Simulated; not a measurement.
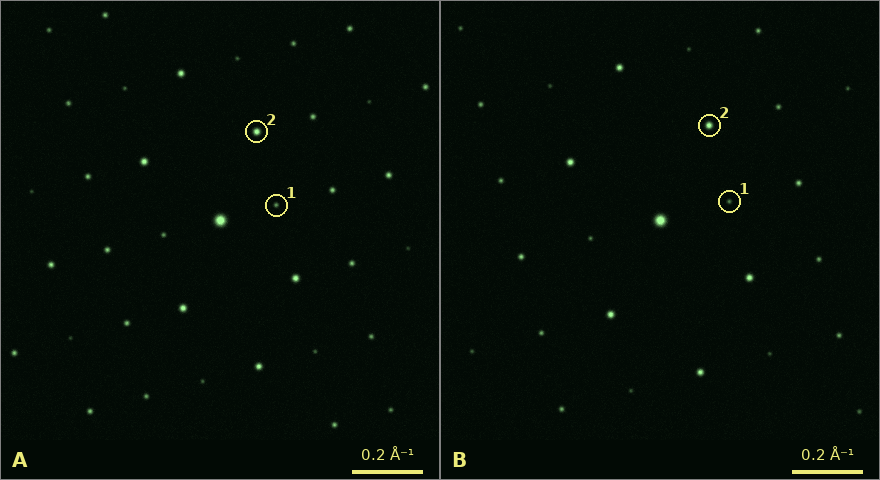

Kinematic electron diffraction patterns (300 kV, B = 0.5 Å², same scale) along [1-10] of the run's own cell, for the start and the end of one relaxation of Cs2H with DFT PBE, scalar-relativistic, plane waves, PAW. k mesh 6×6×8. The start is a generated model structure, and the relaxation ends in the nearest stationary point of its symmetry, not necessarily the ground state. Spot 1 is -1 -1 0 and spot 2 is -1 -1 -1 in both.

Start structure:

```
Cs H
1.0
     6.84081    0.00000    0.00000
     0.00000    6.84081    0.00000
     0.00000    0.00000    4.40617
Cs H
4 2
Cartesian
  2.0933 2.0933 0.0000
  1.3271 5.5137 2.2031
  4.7475 4.7475 0.0000
  5.5137 1.3271 2.2031
  0.0000 0.0000 0.0000
  3.4204 3.4204 2.2031
```

Q: Which pattern belongs to the start structure, and which to the relaxed one?

A: B is the start: its cell gives d(1) = 4.837 Å, d(2) = 3.257 Å and an angle of 47.7°. A is the relaxed structure, with d(1) = 5.964 Å (+23.3 %), d(2) = 3.632 Å (+11.5 %) and 52.5°.

Q: Name reflections whose intensity changes strongly on relaxation.

A: 2 2 -1 goes from 11 to 22 % of the strongest spot.

Q: What did the relaxation do to the structure and the energy?

A: The volume changed by +58.0 % to 54.31 Å³ an atom; with the mean shift removed, the atoms moved by up to 0.10 Å relative to the cell; the space group stayed P4_2/mnm (No. 136); the free energy fell by 170 meV an atom. Relaxed cell: a = 8.435 Å, b = 8.435 Å, c = 4.580 Å, α = 90.00°, β = 90.00°, γ = 90.00°.

Time and hardware: the PBE cell relaxation behind this (6 atoms in its input) needed 3.6 min of wall time on one thread of Intel Xeon 6975P-C (Granite Rapids), with a peak memory of 0.7 GiB. The command was `dft run input.yaml --threads 1 --pin off --max-ram 2560MiB --backend cpu --events-out ev --progress --plain --runs-dir out`. The host was shared, and the program was a development build.
